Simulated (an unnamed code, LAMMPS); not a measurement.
# A ladder of settings on Zn2+ BF4- in dimethoxyethane and tetrahydrofuran at 360 K (85 atoms), part 4 of 4

One fixed geometry of Zn2+ BF4- in dimethoxyethane and tetrahydrofuran at 360 K (85 atoms) is solved on a ladder of settings. A setting counts as converged where the r.m.s. difference of forces stays under 1 % of the r.m.s. force.

unnamed code; Kohn-Sham DFT, PBE+D3(BJ), PAW (set soft_2), plane waves.

The cell: 20 C, 8 O, 46 H, 2 B, 8 F and 1 Zn. The network of contacts between molecules at the start is that of the classical potential that made the cell. The density was typed from a rule of thumb and may lie off the real one at this temperature. The Brillouin zone is sampled at Γ only, in a cell whose shortest periodic width is 10 Å.

So far. Step 8 (A run with a doubtful setting): The fault in the input: a radius in the wrong unit (support_functions.accuracy = "low" and support_functions.radius = "4 eV"). The fix is to give the radius as a length. Step 9 (Other settings): The program set the tetrahedra aside and kept another filling, so they aren't tested. Forces differ from the reference by 0.01 meV/Å r.m.s., 9.0e-4 % of their size.

## (12) Structure statistics

Bonds and neighbours are counted at the geometry of the runs.

Density 1.19 g/cm³, 10.75 Å³ an atom.

g(r), total and by pair (bins of 0.2 Å):

```
r (Å)  total   H-H   H-C   H-F   H-O   H-B  H-Zn
 1.00   2.33  0.00  9.15  0.00  0.00  0.00  0.00
 1.20   1.58  0.00  6.20  0.00  0.00  0.00  0.00
 1.40   1.43  0.00  0.00  0.00  0.00  0.00  0.00
 1.60   0.28  0.37  0.00  0.00  0.00  0.00  0.00
 1.80   1.05  3.06  0.00  0.00  0.28  0.00  0.00
 2.00   1.00  0.26  0.84  0.00  6.48  0.00  0.00
 2.20   1.31  0.81  2.30  0.00  2.14  0.00  0.00
 2.40   0.98  1.38  0.34  0.68  0.49  0.00  0.00
 2.60   0.79  1.13  0.71  1.00  0.56  0.00  0.00
 2.80   0.78  0.70  0.80  1.36  1.02  0.00  0.00
 3.00   0.75  0.88  0.66  0.78  0.99  1.36  1.73
 3.20   0.89  0.97  1.12  0.77  0.95  0.00  0.81
 3.40   0.87  0.86  0.82  1.02  1.05  1.36  2.75
 3.60   0.89  0.90  0.82  0.52  0.30  1.55  4.76
 3.80   1.01  1.07  0.89  1.16  0.54  1.64  2.22
 4.00   1.07  1.10  1.24  0.80  0.79  1.45  0.00
 4.20   1.03  1.07  0.94  1.27  1.01  1.79  0.45
 4.40   0.99  0.78  0.98  1.38  1.33  1.02  0.00
 4.60   0.93  0.99  0.78  1.30  0.88  1.11  0.36
 4.80   1.03  0.97  1.02  1.38  0.87  1.55  0.35
```

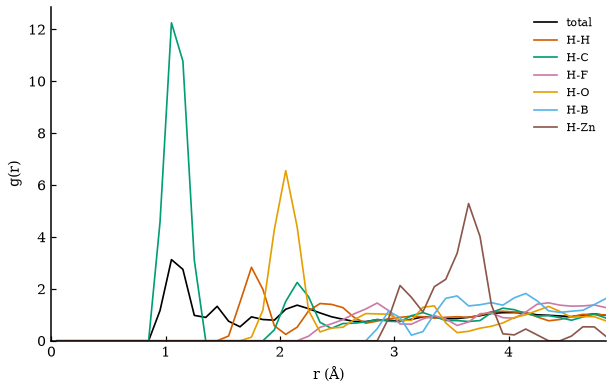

Pair distribution functions, lightly smoothed.

Bonds by pair of elements; cutoffs follow the first minimum of g(r), held within bounds set by covalent radii, and pairs that aren't listed don't count as bonded:

```
pair A-B  cutoff (Å)  bonds  mean length (Å)  spread (Å)  shortest (Å)  B about A  A about B
     H-C        1.34     46             1.09       0.034          1.01          1        2.3
     C-C        1.85      9             1.50       0.021          1.47        0.9        0.9
     C-O        1.73     16             1.44       0.033          1.36        0.8          2
     F-B        1.72      8             1.40       0.036          1.35          1          4
    F-Zn        2.38      2             1.92       0.046          1.88       0.25          2
    O-Zn         2.2      4             1.90       0.128          1.80        0.5          4
```

How many atoms have how many bonded neighbours:

```
element  mean   1  2  3   4  6
      B     4   0  0  0   2  0
      C     4   0  0  0  20  0
      F  1.25   6  2  0   0  0
      H     1  46  0  0   0  0
      O   2.5   0  4  4   0  0
     Zn     6   0  0  0   0  1
```

Bond angles (no mean is given where the spread exceeds 20°):

```
angle  count  mean (°)  spread (°)
H-C-O     38       109         4.9
C-C-H     36       111         5.3
H-C-H     32       109         3.7
F-B-F     12       109         9.9
C-C-O     10       108         3.6
```

Bond length by coordination (bonds to H left out):

```
element  coordination  atoms  mean bond length (Å)
      F             1      6                  1.38
      F             2      2                  1.68
      O             2      4                  1.43
      O             3      4                  1.60
```

Rings of the network by King's shortest-path rule, up to 12 atoms, one path for each pair of neighbours; H, halogens, alkali and alkaline-earth atoms are left out, and the last column divides by all other atoms, bonded or not:

```
ring size (atoms)  rings  per network atom
                5      4             0.129
```

Counting bonds as in the table, all B atoms have 4, all C atoms have 4, 75 % of F atoms have 1 and all H atoms have 1 bonded neighbour. The H-C-O angle averages 109° with a spread of 5°. All rings counted have 5 atoms.

A closer look about O5, which bears the longest force: 11 atoms, nearest first, numbered in the order of the input, with positions taken from that point.

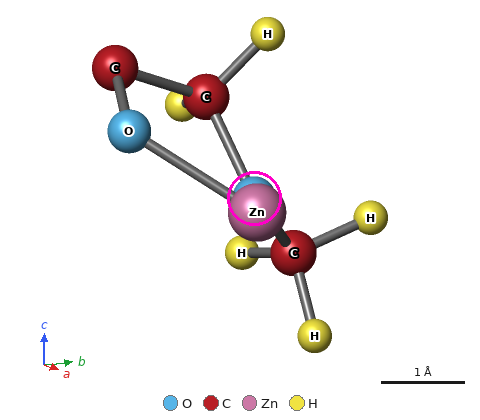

The atoms of the table, within 2.4 Å (arrows a, b, c point along x, y, z); some may hide others; the central atom is ringed.

```
atom      x      y      z  distance (Å)  bonds  Löwdin charge (e)     Fx     Fy  Fz (eV/Å)
  O5   0.00   0.00   0.00          0.00      3              -0.40  -5.11   0.99      -0.18
  C6  -0.75   0.83  -0.85          1.41      4              -0.24   1.44   1.23      -1.32
  C4  -0.87  -0.27   1.13          1.45      4              -0.08   2.92   0.31       2.04
Zn85   1.67  -0.65   0.13          1.80      6               1.58   2.88   1.44       0.30
 H15  -0.22   0.89  -1.79          2.01      1               0.20   0.00  -0.18      -0.57
 H16  -0.72   1.83  -0.47          2.03      1               0.20  -0.07   1.00       0.50
 H13  -0.55   0.41   1.91          2.03      1               0.21  -0.42   0.82       0.11
 H12  -1.88  -0.17   0.87          2.08      1               0.22  -1.55   0.01      -0.38
 H14  -1.79   0.58  -0.99          2.12      1               0.21  -0.70  -0.83      -0.05
  C3  -0.49  -1.63   1.63          2.36      4              -0.08  -1.03  -0.37      -1.42
  O2   0.80  -1.98   1.08          2.39      3              -0.40  -2.15  -2.98       3.28
```

The column of bonds counts only the pairs H-C within 1.34 Å, C-C within 1.85 Å, C-O within 1.73 Å, F-B within 1.72 Å, F-Zn within 2.38 Å, O-Zn within 2.20 Å; other neighbours, such as metal atoms beside each other in a compound, aren't counted, and periodic images can show an atom twice.

## (13) Results

| Quantity | Value |
| --- | --- |
| free energy per atom | -239.9177 eV/atom |
| pressure | 4.672 GPa |
| r.m.s. force component | 1.151 eV/Å |
| gap (highest filled to lowest empty level) | 4.249 eV |
| wall time of the 6 DFT runs | 1.8 min |

Tightening the reference moves its forces by 9.0e-4 % with the preset high at the same cutoff, within the tolerance. No finished run tests a higher cutoff or a denser k-mesh on its own, so convergence there is open. Among the changes of functional, dispersion, potentials or spin set against this reference that can be judged, functional LDA (no dispersion) moves the forces most, by 278 meV/Å r.m.s. (24 %). Left aside here: magnetization.spin_polarized = true, scf.mixing.algorithm = "anderson", scf.mixing.beta = 0.3, scf.occupations.method = "tetrahedron" and starting moments = "other" (0.01 meV/Å).

The highest filled and lowest empty levels differ by 4.25 eV (at Γ alone); a semilocal functional tends to put such gaps too low. In a disordered cell it changes from sample to sample and from frame to frame. Counting bonds as in the table, all B atoms have 4, all C atoms have 4, 75 % of F atoms have 1 and all H atoms have 1 bonded neighbour.

What to keep in mind: The force components of 1.2 eV/Å r.m.s. come partly from thermal motion and partly from the difference between the classical potential and DFT, above all in bond lengths inside molecules. The pressure of 4.7 GPa is that of one thermal frame, in which the classical model's bond lengths enter as well as the volume, without the kinetic term and with the strain of bonds inside molecules.

Wall times in the study that this comes from, which may hold more runs than are used here (ZnB2H46C20O8F8, 85 atoms), on shared hosts:

| program | run | level | k-mesh | cutoff | hardware | runs | wall time |
| --- | --- | --- | --- | --- | --- | --- | --- |
| unnamed code | SCF and DOS | PBE+D3(BJ) | 1×1×1 | 420 eV | 4 threads of Arm Neoverse V2 | 2 | 8.1 to 8.9 s each |
| unnamed code | SCF and DOS | BLYP+D3(BJ) | 1×1×1 | 420 eV | 4 threads of Arm Neoverse V2 | 1 | 7.8 s |
| unnamed code | SCF and DOS | PBE+D3(BJ) | 1×1×1 | 1320 eV | 4 threads of Arm Neoverse V2 | 1 | 45 s |
| unnamed code | SCF and DOS | LDA | 1×1×1 | 420 eV | 4 threads of Arm Neoverse V2 | 1 | 6.9 s |
| unnamed code | SCF (ended with an error) | PBE+D3(BJ), low-accuracy support functions | – | – | 4 threads of Arm Neoverse V2 | 1 | 0.02 s |
| unnamed code | SCF and DOS | PBE+D3(BJ), spin-polarised | 1×1×1 | 420 eV | 4 threads of Arm Neoverse V2 | 1 | 34 s |

[Logs are printed without paths, hosts, clocks, repeated set-up lines and the standing remarks that a program may print on its own settings, such as how far it seeks lower states.]

[Hosts, paths, dates, database ids (printed as entryN), source tags and the programs' standing remarks are cut or masked in the printed files.]
